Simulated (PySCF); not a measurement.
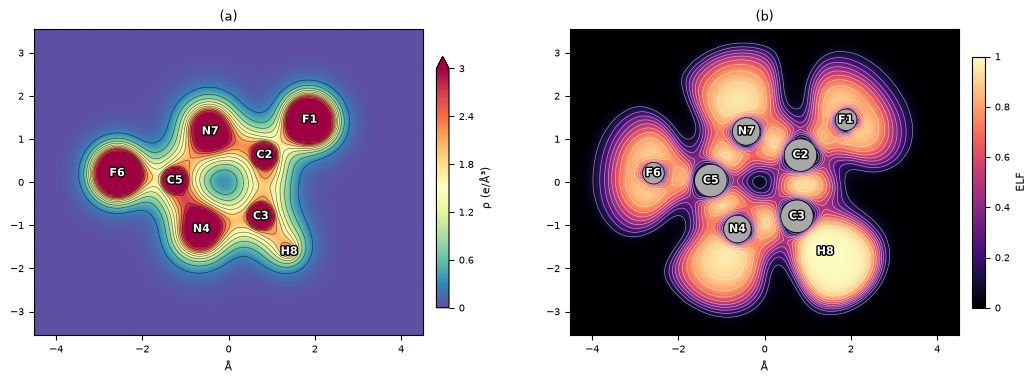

*C$_{3}$HF$_{2}$N$_{2}$ (SMILES Fc1cnc(F)[n-]1) (charge −1). (a) total electron density; (b) electron localisation function on the molecular plane. Grey discs cover the atomic cores in the ELF map.*

Geometry: GFN2-xTB, MD frame at 250 fs, 600 K.

All numbers below come from PySCF 2.14.0, PBE0/pcSseg-1, SCF density, gas phase, non-relativistic.

Input

```
{"job": {"kind": "nmr", "xc": "PBE0", "basis": "pcSseg-1", "pop": false}, "charge": -1, "multiplicity": 1}
F     -1.723200    -1.736900    -0.674800
C     -0.820700    -0.805100    -0.340200
C     -0.986000     0.559500     0.026100
N      0.292500     0.995000     0.440200
C      1.090900     0.003400     0.263700
F      2.389600    -0.026000     0.607100
N      0.481800    -1.193300    -0.145600
H     -1.756200     1.270200     0.060400
```

Command:

```sh
OMP_NUM_THREADS=1 python probes_run.py task.json out
```

### What does the map show?

- Atoms in the plane: F, C, N and H.
- C–N (1.29 Å): ρ is about 2.7 e/Å³ halfway; the ELF peaks at about 0.90 between the atoms; a covalent bond.
- C–F (1.34 Å): ρ at the midpoint is about 2.3 e/Å³; the ELF peaks at about 0.85 between the atoms (a shared but strongly polarised pair).
- C–C (1.42 Å): ρ is about 1.9 e/Å³ halfway; the ELF peaks at about 0.90 between the atoms (localised, covalent bonding).
- C–H (1.05 Å): ρ is about 2.1 e/Å³ halfway; the ELF climbs to about 1 towards the hydrogen, as it does in any bond to H (a covalent bond by its length).
- C–N (1.37 Å): the density is about 2.3 e/Å³ at the midpoint; the ELF peaks at about 0.90 between the atoms (a covalent bond).
- The ELF also peaks beside N4, F6, N7 and F1, away from the bonds: lone-pair regions.

Cost: the PBE0/pcSseg-1 NMR shielding run behind this (8 atoms in its input) took 9.6 s on one thread of Arm Neoverse V1, with a peak memory of 0.55 GiB. The host was shared with other jobs, which can slow a run.
